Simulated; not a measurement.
```
atom    x (Å)    y (Å)    z (Å)
  In   0.7439   1.3010   0.0051
   H   2.4230   1.0151   0.0527
   H  -0.3288   2.6241  -0.0315
   N  -0.3010  -0.4848  -0.0204
   C  -0.8818  -1.5344  -0.0089
   S  -1.6552  -2.9210   0.0031
```

Geometry: r2SCAN-D4/def2-SVP; core potentials replace the inner electrons of In.

Method: RKS PBE0-D4/def2-TZVP.

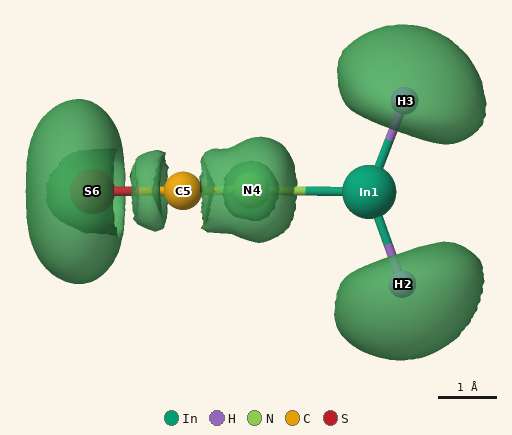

CH2InNS (InH2(NCS)). Isosurface of the ELF at 0.75 (green), seen across its widest extent. Core shells and regions of very low density are left out.

### Describe the localisation domains.

At this value the surface marks out one region between bonded C–S atoms (shared pairs), two regions around hydrogen nuclei, one region on N in which the atom's valence shell and bonds are merged and one ring or bowl of non-bonding electrons around S. Profiles from the grid: C–N (1.20 Å): the ELF peaks at about 0.85 between the atoms (a short, multiple covalent bond). C–S (1.59 Å): the ELF peaks at about 0.90 between the atoms, as expected for a covalent bond.

Time and hardware: the PBE0-D4/def2-TZVP single point behind this (6 atoms in its input) needed 1.6 s (wall time) on 4 threads of Arm Neoverse V2. Command: `dft run in.yaml --threads 4 --pin off --events-out ev --progress --plain --max-ram 3916MiB`. The host was shared, and the program was a development build.
